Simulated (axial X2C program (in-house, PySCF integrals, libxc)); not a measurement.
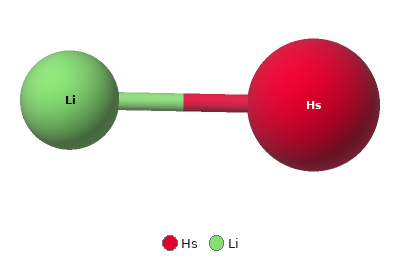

Fig. 1: The molecule at the reference distance of 2.717 Å.

# HsLi⁺: relativistic diatomic calculation

HsLi⁺, single determinant with Ω = 2 (not the lowest found). The distance is the PBE0 minimum at charge 1. Computed at this level: expectation values, HF and Kohn-Sham, two-component X2C with atomic mean-field Coulomb and Gaunt terms, Hs dyall-cv3z, Li dyall-cv3z (cores contracted) (axial X2C program (in-house, PySCF integrals, libxc)).

**The input**
```
{"zs": [108, 3], "q": 1, "bas": ["dyall-cv3z", "dyall-cv3z"], "r0": 2.67, "levels": ["PBE0", "HF", "PBE50", "BHandHLYP", "r2SCAN"], "nst": 3}
```

The line is the task of a batch: nuclear charges, charge, bases, the levels to run, a first guess of the distance and further settings. This report covers the levels named above. The log is that of the reference distance.

Launched within a batch (the task file carries these settings):
```bash
python <driver script> task.json out
```

**Output**
```
two-component X2C + atomic mean field  PBE0
basis functions 262  fitting functions 1127  grid points 5085
iter        total energy     max residual
   1     -42782.629578325     1.92e+01
   2     -42783.603562847     4.97e+00
   3     -42783.677124813     1.05e+00
   4     -42783.682705592     3.38e-01
   5     -42783.684629072     1.82e-01
   6     -42783.684991739     9.48e-02
   7     -42783.685042168     2.24e-02
   8     -42783.685049081     8.85e-03
   9     -42783.685050626     1.08e-02
  10     -42783.685051984     2.43e-03
  11     -42783.685052093     6.15e-04
  12     -42783.685052139     7.44e-04
  13     -42783.685052151     3.61e-04
  14     -42783.685052155     7.15e-05
  15     -42783.685052156     7.07e-05
  16     -42783.685052156     1.19e-05
  17     -42783.685052156     9.24e-06
converged
one-electron -57676.81369597  Coulomb 15554.67912357  exact exchange -164.11261792  xc functional -505.96310430  nuclear repulsion 63.10394418  atomic mean-field constant -54.57870171
```

**Expectation values by level of theory**

```csv
quantity,PBE0,HF,PBE50,BHandHLYP,r2SCAN
effective field for an electron dipole moment (GV/cm),−36.7,836,−35.7,3.86,−60.5
field gradient at the first nucleus (a.u.),−2.59,2.98,−3.11,−1.85,−4.61
field gradient at the second nucleus (a.u.),−0.0205,−0.0201,−0.0203,−0.0194,−0.0207
"A∥/gI, first nucleus (MHz)",1110,−485,1390,1200,2290
"A∥/gI, second nucleus (MHz)",−4.70,−13.6,−5.30,−5.44,−5.16
```

Each column comes from one determinant with 2 or more unpaired spinors, which can mix states, in a basis with contracted cores. The levels disagree widely: the effective field runs from −60.5 to 836 GV/cm, A∥/gI at the first nucleus runs from −485 to 2290 MHz and the field gradient at the first nucleus runs from −4.61 to 2.98 a.u. They may not all have settled in the same state, and these values aren't reliable properties of the molecule.

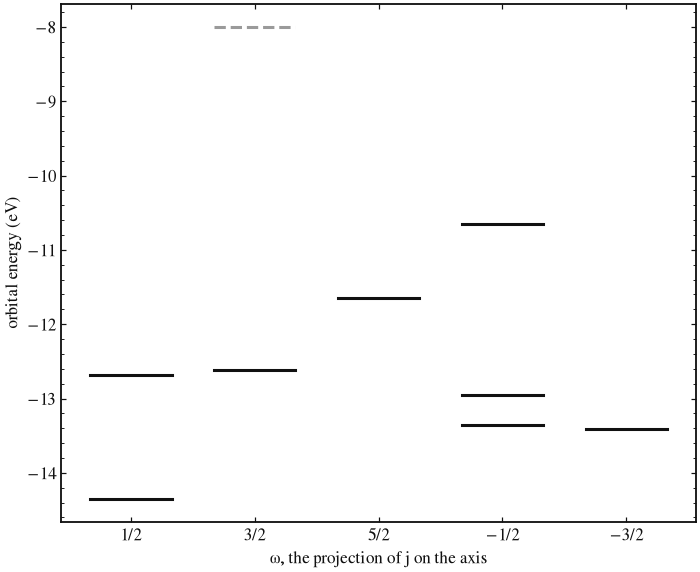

Fig. 2: Orbital energies (PBE0) near the frontier at 2.72 Å, filled (solid) and empty (dashed). The highest filled spinor (−1/2; 88 % Hs d, 7 % Hs s) lies at −10.65 eV, the lowest empty one (3/2; 98 % Hs d) at −8.01 eV.

**Results in brief**

- outcome: converged; the levels of theory disagree widely
- hardware: 1 thread of Intel Xeon (Sapphire Rapids), 64 GiB of memory available, shared host
- wall time: 16 s
- peak memory: 0.48 GiB
